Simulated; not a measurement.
**Geometry relaxation, with input and output: SiH3ClF**

SiH3ClF, multiplicity 2, computed with UKS PBE/def2-SVP.

The input holds or restrains some coordinates. It belongs to a series of runs on one base structure; here: pulled along the bonds that form and break, towards end A. Figures and captions count atoms from 1; the log counts them from 0 in places.

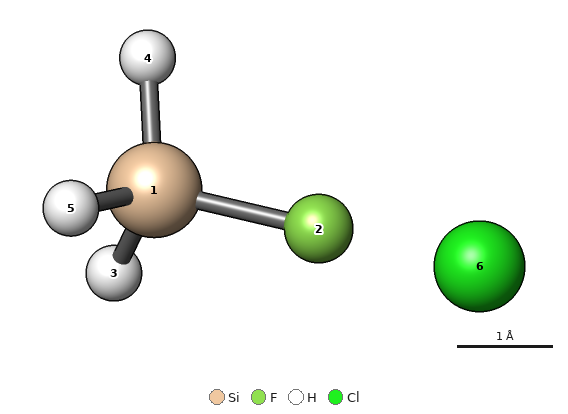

The structure as given in the input (ball-and-stick view, seen at a tilt; atoms are numbered from 1 in the order of the input). Bond lengths as drawn: F–Si 1.84 Å and H–Si 1.46 Å.

Input file:
```yaml
crystal:
  periodic: [false, false, false]
  atoms:
    - { symbol: Si, position_ang: [0.0, 0.0, 0.0] }
    - { symbol: F, position_ang: [0.0, 0.0, 1.84] }
    - { symbol: H, position_ang: [1.3768, 0.0, -0.4862] }
    - { symbol: H, position_ang: [-0.6877, 1.1914, -0.4862] }
    - { symbol: H, position_ang: [-0.6877, -1.1914, -0.4862] }
    - { symbol: Cl, position_ang: [0.0, 0.0, 3.64] }
magnetization:
  spin_polarized: true
  initial_magnetization: 1
basis:
  gaussian: { orbitals: def2-SVP }
hamiltonian:
  xc: pbe
relax:
  f_tol: 0.15
  max_steps: 25
  restrain:
    - { distance: [1, 5], at: 2.7, k: 30.0 }
    - { distance: [0, 1], at: 1.59, k: 30.0 }
output:
  orbitals: {}
```

Machine: 1 thread of Arm Neoverse V1, 24 GiB of memory available, shared host.

Launch command:
```bash
dft run input.yaml --threads 1 --pin off --max-ram 2048MiB --backend cpu --events-out ev --progress --plain --runs-dir out
```

What the program printed:
```
The last accepted step is kept in [file] (removed where the run ends without a failure and the disk answers)
Engine: dft, aarch64-unknown-linux-gnu
Functional definition: PBE
  parameter kappa = 0.804
  parameter beta = 0.06672455060314922
  exchange = pbe_x(kappa = kappa, mu = beta*pi^2/3)
  correlation = pbe_c(beta = beta)
713 factors; their error is unknown
mean field evaluation 1: about -23141.8431 eV, gradient 1.5e1 eV
mean field evaluation 2: about -23140.9395 eV, gradient 2.5e1 eV
mean field evaluation 4: about -23142.8520 eV, gradient 8.7e-1 eV
mean field evaluation 8: about -23142.8029 eV, gradient 3.0e-2 eV
mean field evaluation 16: about -23140.4792 eV, gradient 6.9e0 eV
mean field evaluation 32: about -23141.0434 eV, gradient 1.3e0 eV
mean field -23142.80289189 eV, -850.4823195217 hartree, gradient 1.2e-5 eV, S^2 0.751392; 4 other end points of the search recorded, 0 dependent functions left out
the calculation of the forces begins
reference -23142.80292177 eV, -850.4823206199 hartree; 22, 21 occupied and 43, 44 virtual orbitals, 713 factors
relax step   1: F+E_penalty+E_count = -23142.80289189 eV  Δ(F+E_penalty+E_count) = +0.000e0 eV  max|allowed force component| = 7.693e0 eV/Å  E_restraint = 13.08750000 eV  max|allowed force component, restraints' pulls added| = 4.219e1 eV/Å  Δτ_max = 0.0000 Å  (116 SCF iters, accepted)
  distance F 1 - Cl 5 = 1.8000 Å
  distance Si 0 - F 1 = 1.8400 Å
these checks for a lower state are left out or cut short: starts, cluster_reference, orbital_swaps, neighbouring_geometries, increment
713 factors; their error is unknown
mean field -23144.31844836 eV, -850.5380151949 hartree, gradient 1.0e-5 eV, S^2 0.751341; 0 other end points of the search recorded, 0 dependent functions left out
the calculation of the forces begins
reference -23144.31847949 eV, -850.5380163387 hartree; 22, 21 occupied and 43, 44 virtual orbitals, 713 factors
relax step   2: F+E_penalty+E_count = -23144.31844836 eV  Δ(F+E_penalty+E_count) = -1.516e0 eV  max|allowed force component| = 2.268e0 eV/Å  E_restraint = 4.44846289 eV  max|allowed force component, restraints' pulls added| = 2.142e1 eV/Å  Δτ_max = 0.1948 Å  (34 SCF iters, accepted)
  distance F 1 - Cl 5 = 2.1654 Å
  distance Si 0 - F 1 = 1.6938 Å
these checks for a lower state are left out or cut short: starts, cluster_reference, orbital_swaps, neighbouring_geometries, increment
713 factors; their error is unknown
mean field -23144.45494778 eV, -850.5430314561 hartree, gradient 9.0e-6 eV, S^2 0.751495; 0 other end points of the search recorded, 0 dependent functions left out
the calculation of the forces begins
reference -23144.45497979 eV, -850.5430326322 hartree; 22, 21 occupied and 43, 44 virtual orbitals, 713 factors
relax step   3: F+E_penalty+E_count = -23144.45494778 eV  Δ(F+E_penalty+E_count) = -1.365e-1 eV  max|allowed force component| = 2.985e0 eV/Å  E_restraint = 0.54072155 eV  max|allowed force component, restraints' pulls added| = 5.884e0 eV/Å  Δτ_max = 0.1949 Å  (37 SCF iters, accepted)
  distance F 1 - Cl 5 = 2.5115 Å
  distance Si 0 - F 1 = 1.5670 Å
these checks for a lower state are left out or cut short: starts, cluster_reference, orbital_swaps, neighbouring_geometries, increment
713 factors; their error is unknown
mean field evaluation 64: about -23144.5964 eV, gradient 7.1e-6 eV
mean field -23144.59639870 eV, -850.5482296812 hartree, gradient 7.0e-6 eV, S^2 0.751524; 0 other end points of the search recorded, 0 dependent functions left out
the calculation of the forces begins
reference -23144.59643125 eV, -850.5482308776 hartree; 22, 21 occupied and 43, 44 virtual orbitals, 713 factors
relax step   4: F+E_penalty+E_count = -23144.59639870 eV  Δ(F+E_penalty+E_count) = -1.415e-1 eV  max|allowed force component| = 1.005e0 eV/Å  E_restraint = 0.01132824 eV  max|allowed force component, restraints' pulls added| = 2.676e-1 eV/Å  Δτ_max = 0.1988 Å  (34 SCF iters, accepted)
  distance F 1 - Cl 5 = 2.6913 Å
  distance Si 0 - F 1 = 1.6161 Å
these checks for a lower state are left out or cut short: starts, cluster_reference, orbital_swaps, neighbouring_geometries, increment
713 factors; their error is unknown
mean field -23144.60038557 eV, -850.5483761960 hartree, gradient 3.8e-6 eV, S^2 0.751525; 0 other end points of the search recorded, 0 dependent functions left out
the calculation of the forces begins
reference -23144.60041817 eV, -850.5483773940 hartree; 22, 21 occupied and 43, 44 virtual orbitals, 713 factors
relax step   5: F+E_penalty+E_count = -23144.60038557 eV  Δ(F+E_penalty+E_count) = -3.987e-3 eV  max|allowed force component| = 8.890e-1 eV/Å  E_restraint = 0.01291499 eV  max|allowed force component, restraints' pulls added| = 1.427e-2 eV/Å  Δτ_max = 0.0093 Å  (33 SCF iters, accepted)
  distance F 1 - Cl 5 = 2.6999 Å
  distance Si 0 - F 1 = 1.6193 Å
713 factors; their error is unknown
mean field evaluation 96: about -23144.6004 eV, gradient 6.0e-5 eV
mean field evaluation 128: about -23144.4056 eV, gradient 7.6e-2 eV
```

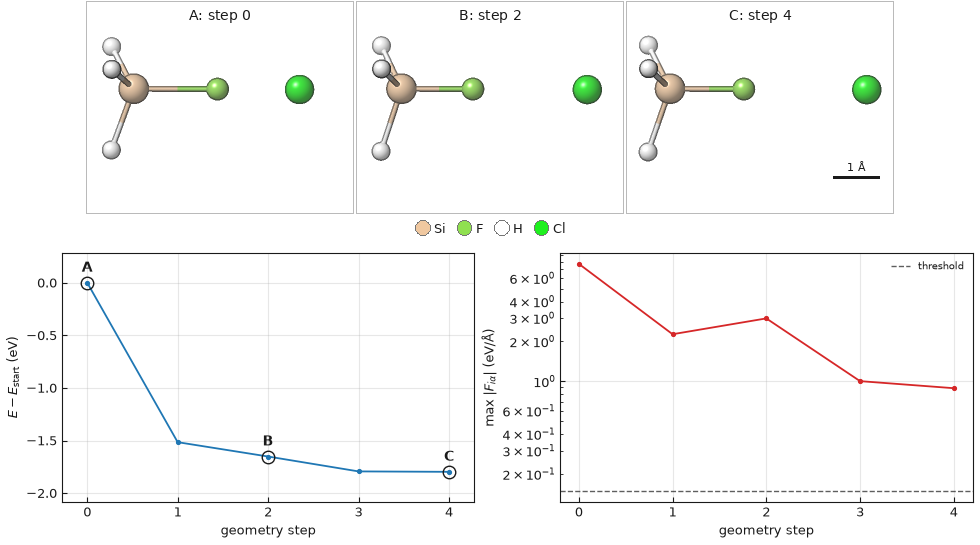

Frames of the restrained relaxation (ball-and-stick view, seen at a tilt) above the curves, on which the letters mark them (the first geometry is step 0 here and step 1 in the log).

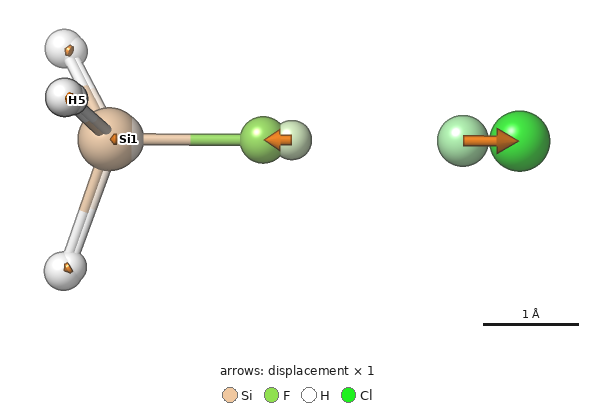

Start (faint) and end (solid) with the displacements as orange arrows, at true length (ball-and-stick view, seen at a tilt). The two geometries are laid on each other by the best rigid fit. The largest move after the best rigid fit is that of Cl6, 0.60 Å. By element the largest moves are Cl 0.60 Å, F 0.30 Å, H 0.09 Å, Si 0.08 Å. Among the contacts that change: Si1–F2 1.840 → 1.619 Å, Si1–H3 1.460 → 1.499 Å. Over 4 geometry steps the energy falls by 1.797 eV. Largest force component: 7.7 eV/Å at the start, 0.89 eV/Å at the end. (Atoms are counted from 1 in the order of the input.)

```
mean field -23144.60038557 eV, -850.5483761960 hartree, gradient 3.8e-6 eV, S^2 0.751525; 3 other end points of the search recorded, 0 dependent functions left out
the calculation of the forces begins
reference -23144.60041817 eV, -850.5483773940 hartree; 22, 21 occupied and 43, 44 virtual orbitals, 713 factors
Total energy: -23144.60041817 eV, -850.5483773940 hartree
Atom 0 at     0.000286     0.000000    -0.081447 Å, force     0.000282     0.000000    -0.876402 eV/Å
Atom 1 at     0.000048     0.000000     1.537896 Å, force    -0.000151     0.000000     0.888990 eV/Å
Atom 2 at     1.422147     0.000000    -0.557432 Å, force     0.014275    -0.000000    -0.003610 eV/Å
Atom 3 at    -0.710547     1.231302    -0.557714 Å, force    -0.007220     0.012531    -0.003752 eV/Å
Atom 4 at    -0.710547    -1.231302    -0.557714 Å, force    -0.007220    -0.012531    -0.003752 eV/Å
Atom 5 at     0.000013    -0.000000     4.237811 Å, force     0.000035    -0.000000    -0.001475 eV/Å
Dipole moment:     0.000046     0.000000    -0.371032 e Å
```

Trajectory as extended XYZ (Å, eV, eV/Å), 5 frames, from step=1 to step=5:
```
6
Properties=species:S:1:pos:R:3:forces:R:3 step=1 energy=-23142.80289
Si    0.0000    0.0000    0.0000    0.0218   0.0000   1.6066
F     0.0000    0.0000    1.8400   -0.0004   0.0000  -7.6928
H     1.3768    0.0000   -0.4862    0.7555   0.0000   0.0113
H    -0.6877    1.1914   -0.4862   -0.3884   0.6729   0.0043
H    -0.6877   -1.1914   -0.4862   -0.3884  -0.6729   0.0043
Cl    0.0000    0.0000    3.6400    0.0000   0.0000   6.0664
6
Properties=species:S:1:pos:R:3:forces:R:3 step=2 energy=-23144.31845
Si    0.0002    0.0000   -0.0244    0.0103   0.0000   1.0541
F     0.0000    0.0000    1.6694    0.0001   0.0000  -2.2681
H     1.3937    0.0000   -0.4861    0.5584   0.0000  -0.0960
H    -0.6963    1.2062   -0.4861   -0.2844   0.4933  -0.0996
H    -0.6963   -1.2062   -0.4861   -0.2844  -0.4933  -0.0996
Cl    0.0000    0.0000    3.8348    0.0000   0.0000   1.5093
6
Properties=species:S:1:pos:R:3:forces:R:3 step=3 energy=-23144.45495
Si    0.0003    0.0000   -0.0488    0.0037   0.0000  -2.4470
F     0.0000    0.0000    1.5182   -0.0002   0.0000   2.9847
H     1.4067    0.0000   -0.4925    0.4316   0.0000  -0.2548
H    -0.7028    1.2177   -0.4926   -0.2176   0.3779  -0.2566
H    -0.7028   -1.2177   -0.4926   -0.2176  -0.3779  -0.2566
Cl    0.0000    0.0000    4.0297    0.0001   0.0000   0.2303
6
Properties=species:S:1:pos:R:3:forces:R:3 step=4 energy=-23144.59640
Si    0.0003    0.0000   -0.0788    0.0011   0.0000  -0.9302
F     0.0001    0.0000    1.5373   -0.0001   0.0000   1.0049
H     1.4170    0.0000   -0.5551    0.0971   0.0000  -0.0264
H    -0.7080    1.2269   -0.5553   -0.0491   0.0849  -0.0269
H    -0.7080   -1.2269   -0.5553   -0.0491  -0.0849  -0.0269
Cl    0.0000    0.0000    4.2285    0.0000   0.0000   0.0054
6
Properties=species:S:1:pos:R:3:forces:R:3 step=5 energy=-23144.60039
Si    0.0003    0.0000   -0.0814    0.0003   0.0000  -0.8764
F     0.0000    0.0000    1.5379   -0.0002   0.0000   0.8890
H     1.4221    0.0000   -0.5574    0.0143   0.0000  -0.0036
H    -0.7105    1.2313   -0.5577   -0.0072   0.0125  -0.0038
H    -0.7105   -1.2313   -0.5577   -0.0072  -0.0125  -0.0038
Cl    0.0000    0.0000    4.2378    0.0000   0.0000  -0.0015
```

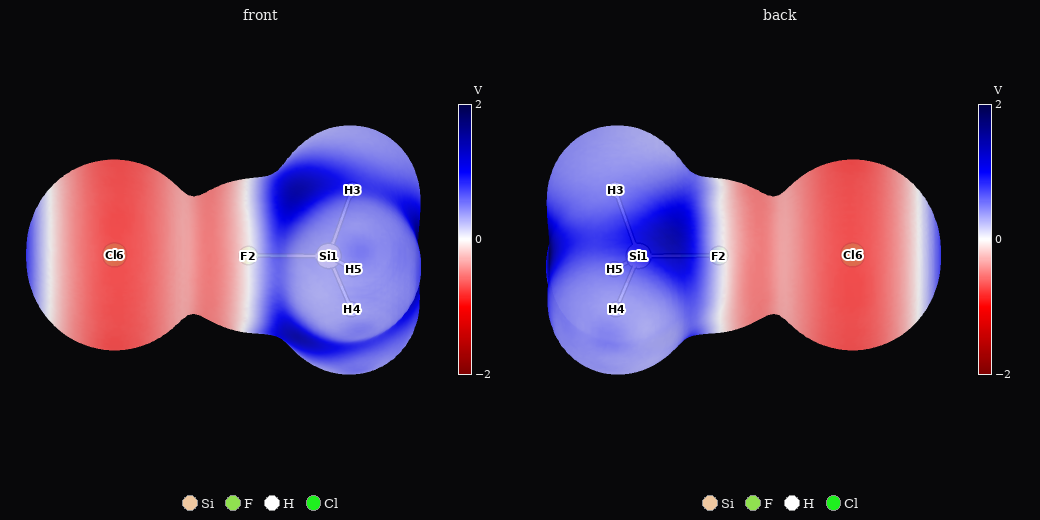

The electrostatic potential painted on the density surface at 0.002 e/bohr³, seen at a tilt and from behind; red is negative and blue positive.

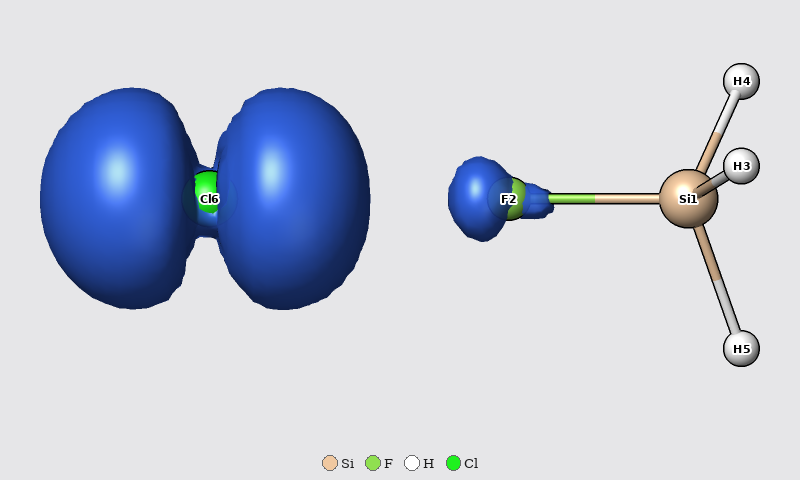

Isosurface of the spin density (α minus β) at +0.03 e/Å³ (blue), seen from the side. The unpaired spin (1 electron) lies mostly on Cl6 (about 1.0), in electrons by Hirshfeld's partition.

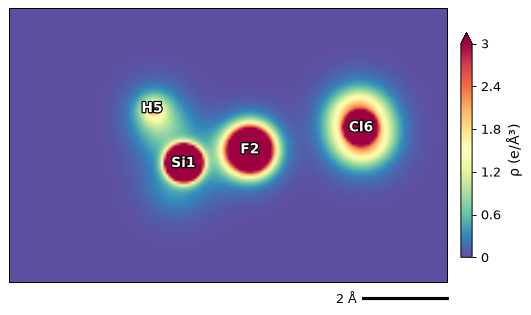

Total electron density on the plane of atoms F2, Si1 and H5. The section cuts through Si, F, H and Cl sites. Si–H (1.50 Å): ρ is about 0.77 e/Å³ halfway.

Results in brief:

| quantity | value |
| --- | --- |
| outcome | converged under the restraints of the input |
| total energy | −23144.6004 eV |
| mean-field energy | −23144.6004 eV |
| ⟨S²⟩ | 0.752 |
| largest force (length of the vector) at the end, held atoms and coordinates included | 0.889 eV/Å |
| wall time | 21 s |
| peak memory | 0.13 GiB |
